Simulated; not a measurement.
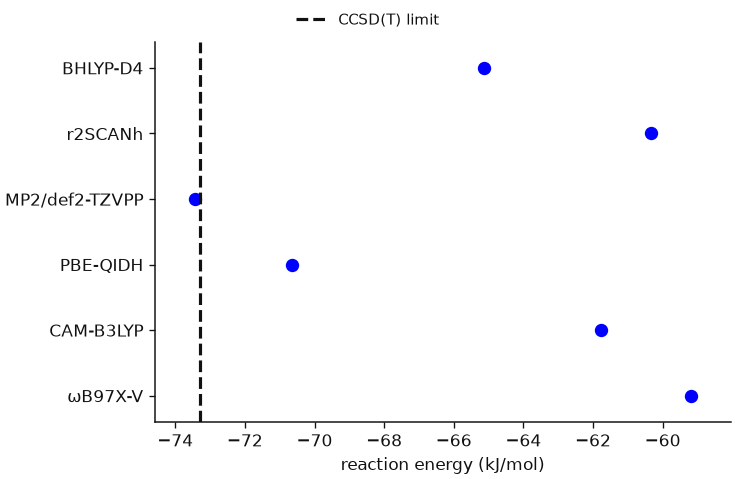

Electronic reaction energy of C₂H₆BFO₂ (CB(O)OCF) + H₂ ([H][H]) → C₂H₇BO₂ (COB(C)O) + HF (F) (SMILES in brackets) at several levels (functionals in def2-TZVPP unless a basis is named), isolated molecules at PBE0-D4 triple-zeta geometries, minima by their frequencies, no zero-point or thermal terms. The line is frozen-core CCSD(T) at the basis limit (MP2 extrapolated from triple and quadruple zeta, plus CCSD(T) less MP2 in a smaller set). PBE-QIDH holds a correlation term that converges slowly with the basis, so part of the distance to the limit is basis error. No dispersion term is added to r2SCANh, PBE-QIDH and CAM-B3LYP. The distance of MP2/def2-TZVPP to the limit includes basis error. The limit lies 4.4 kJ/mol from CCSD(T)/def2-TZVPP, so the line itself is uncertain by a part of that.

Q: What range do the values span, the line included?

A: From −73.4 kJ/mol (MP2/def2-TZVPP) to −59.2 kJ/mol (ωB97X-V).

Q: What do zero-point energy and temperature add?

A: Zero-point change 15.4 kJ/mol; at 298.15 K and 1 bar the CCSD(T) limit plus thermal terms gives an enthalpy of reaction of −58.6 and a free energy of −68.3 kJ/mol (harmonic PBE0-D4 modes, ideal gas).

Note: one conformer of each flexible molecule.
